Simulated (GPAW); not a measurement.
# Screening of a field by 1T-SbTeI monolayer, part 2 of 2

How does 1T-SbTeI monolayer screen a perpendicular field?

GPAW 26.7.0; GPAW, PAW setups; layer in a repeated cell with vacuum, relaxation of atoms and in-plane cell (the session's first sound run).

So far. Step 8 (In a field): The dipole is now 0.0942 e Å, against 0.040 in the run without a field. Step 9 (Field on): The dipole is now 0.148 e Å, against 0.040 in the run without a field.

## 10. In a field

Level of this step: GPAW, PAW setups; slab in vacuum (GPAW).

run.py

```python
import json
import numpy as np
from ase import Atoms
from gpaw import GPAW, PW
from gpaw.external import ConstantElectricField

slab = Atoms(
    ['I', 'Sb', 'Te'],
    positions=[
        [2.15786, 1.24584, 7.00000],
        [0.00000, -0.00000, 9.03259],
        [-0.00000, 2.49168, 10.70519]],
    cell=[[4.31572, -0.0, 0.0], [-2.15785, 3.73752, 0.0], [0.0, 0.0, 17.7052]],
    pbc=[True, True, False])

slab.calc = GPAW(mode=PW(400), xc='PBE', kpts={'size': (9, 9, 1), 'gamma': True},
                 occupations={'name': 'fermi-dirac', 'width': 0.05}, nbands='160%',
                 convergence={'density': 1e-05}, maxiter=200,
                 poissonsolver={'dipolelayer': 'xy'},
                 external=ConstantElectricField(0.3, [0, 0, 1]),
                 symmetry={'tolerance': 1e-3}, txt='slab.txt')
result = {}
energy = slab.get_potential_energy()
fermi = slab.calc.get_fermi_level()
v = slab.calc.get_electrostatic_potential().mean((0, 1)) - fermi
n = slab.calc.get_pseudo_density().mean((0, 1))
L = slab.cell[2, 2]
z = np.arange(len(v)) * L / len(v)
low, high = slab.positions[:, 2].min(), slab.positions[:, 2].max()
below, above = np.interp([low - 4.8, high + 4.8], z, v)
slopes = [np.interp(x, z, np.gradient(v, z)) for x in (low - 4.8, high + 4.8)]
eps = np.array([[slab.calc.get_eigenvalues(k, s) for k in range(len(slab.calc.get_ibz_k_points()))]
                for s in range(slab.calc.get_number_of_spins())]) - fermi
top, bottom = eps[eps < 0].max(), eps[eps > 0].min()
dipole = slab.get_dipole_moment()[2]
print(f'energy {energy:.4f} eV, Fermi level {fermi:.4f} eV, dipole {dipole:.5f} e A')
print(f'potential 4.8 A off the faces, from the Fermi level: lower {below:.4f} eV, upper {above:.4f} eV')
print(f'slope of the potential there: lower {slopes[0]:.5f}, upper {slopes[1]:.5f} eV/A')
print(f'nearest levels on the mesh: {top:.4f} and {bottom:.4f} eV')
print('magnetic moment', round(slab.get_magnetic_moment(), 3))
result.update(energy=energy, fermi=fermi, dipole=dipole, below=below, above=above, slopes=slopes, edges=[top, bottom],
              z=z.tolist(), v=v.tolist(), n=n.tolist(), positions=slab.positions.tolist(),
              forces=slab.get_forces(apply_constraint=False).tolist(), moments=slab.get_magnetic_moments().tolist())
json.dump(result, open('result.json', 'w'))
```

Command:

```
OMP_NUM_THREADS=1 OPENBLAS_NUM_THREADS=1 python run.py
```

The program printed:

```text
energy -9.7465 eV, Fermi level -1.1241 eV, dipole 0.20176 e A
potential 4.8 A off the faces, from the Fermi level: lower 5.9434 eV, upper 3.6794 eV
slope of the potential there: lower -0.00023, upper 0.00012 eV/A
nearest levels on the mesh: -0.6357 and 0.5317 eV
magnetic moment 0.0
```

Wall time 68 s (1 thread of Arm Neoverse V1, shared host); peak memory 0.33 GiB.

The dipole is now 0.202 e Å, against 0.040 in the run without a field.

## 11. The series

The members are put on one axis.

This step: induced dipole against applied field (GPAW 26.7.0).

Table of dipole along the normal by field:

```tsv
field (V/Å)	dipole along the normal (e·Å)
-0.200	-0.0674
-0.100	-0.0135
-0.050	0.0134
0.000	0.0403
0.050	0.0673
0.100	0.0942
0.200	0.148
0.300	0.202
```

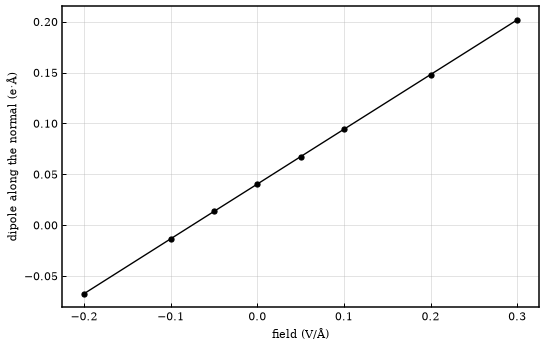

Dipole along the normal against field.

## 12. A changed run

One more run, with changed settings.

This step: GPAW, PAW setups; slab in vacuum (GPAW 26.7.0).

run.py, as its differences from that of step 10:

```diff
@@ -3,4 +3,3 @@
 from ase import Atoms
-from gpaw import GPAW, PW
-from gpaw.external import ConstantElectricField
+from gpaw import GPAW
 
@@ -15,7 +14,6 @@
 
-slab.calc = GPAW(mode=PW(400), xc='PBE', kpts={'size': (9, 9, 1), 'gamma': True},
+slab.calc = GPAW(mode='fd', h=0.4, xc='PBE', kpts={'size': (9, 9, 1), 'gamma': True},
                  occupations={'name': 'fermi-dirac', 'width': 0.05}, nbands='160%',
-                 convergence={'density': 1e-05}, maxiter=200,
+                 convergence={'density': 1e-05}, maxiter=50,
                  poissonsolver={'dipolelayer': 'xy'},
-                 external=ConstantElectricField(0.3, [0, 0, 1]),
                  symmetry={'tolerance': 1e-3}, txt='slab.txt')
```

The program printed:

```text
energy -5.2073 eV, Fermi level -4.8683 eV, dipole 0.03499 e A
potential 4.8 A off the faces, from the Fermi level: lower 5.0639 eV, upper 4.6726 eV
slope of the potential there: lower -0.00010, upper 0.00022 eV/A
nearest levels on the mesh: -0.6398 and 0.5221 eV
magnetic moment 0.0
```

Elapsed: 12 s, on 1 thread; peak memory 0.14 GiB.

The run finished. A setting was moved off its sound value on purpose, so it serves as a test and not as the result.

The fault put into the input: a grid far too coarse (mode = "fd" and h = 0.4).

Side by side:

```tsv
quantity	this run	sound run	difference
dipole along the normal (e·Å)	0.034989	0.040304	-0.00532
upper work function (eV)	4.6726	4.5993	0.0733
lower work function (eV)	5.0639	5.0522	0.0117
upper ionisation energy (eV)	5.3125	5.2399	0.0725
```

One result that differs is the dipole along the normal, 0.0350 e·Å against 0.0403 e·Å.

## 13. Summary of results

```yaml
work_function_upper_and_lower_face_fermi_level_placed_in_the_gap_by_the_smearing: 4.599 and 5.052 eV
ionisation_energy_from_the_upper_face_highest_filled_level_on_the_mesh: 5.24 eV
electron_affinity_from_the_upper_face_lowest_empty_kohn_sham_level_on_the_mesh: 4.06 eV
dipole_along_the_normal: 0.0403 e Å
induced_dipole_per_field: 0.538 e Å per V/Å
out_of_plane_polarisability_per_area_alpha_eps_0_a: 6.04 Å
```

**Reading.** The field induces 0.538 e Å per V/Å, a polarisable thickness α/(ε0 A) of 6.04 Å beside 3.71 Å between the outermost nuclei. A perfect conductor would give the distance between its two image planes; a dielectric of thickness t gives t(1 - 1/ε). The two faces differ by 0.45 eV, the step that the slab's dipole makes (e p/(ε0 A) gives 0.45 eV), so the dipole layer is needed. The levels nearest the Fermi level on the mesh lie 1.18 eV apart, so the slab is gapped there: the smearing puts the Fermi level inside the gap, and from either face the ionisation energy is the work function plus 0.64 eV. Both are Kohn-Sham levels on the mesh, and semilocal gaps are too small, so the affinity tends to come out too large and the ionisation energy too small. The induced dipole is linear in the field over this range. With elements this heavy, spin-orbit coupling can move band edges by tenths of an eV. The relaxation of atoms and cell ran in a fully periodic cell without the dipole layer, so the atoms of this polar layer felt a small spurious field. The layer's cell and atoms come from the relaxation; spin-orbit coupling and temperature are left out.

[Logs are printed without paths, hosts, clocks, repeated set-up lines and the standing remarks that a program may print on its own settings, such as how far it seeks lower states.]

[Hosts, paths, dates, database ids (printed as entryN), source tags and the programs' standing remarks are cut or masked in the printed files.]
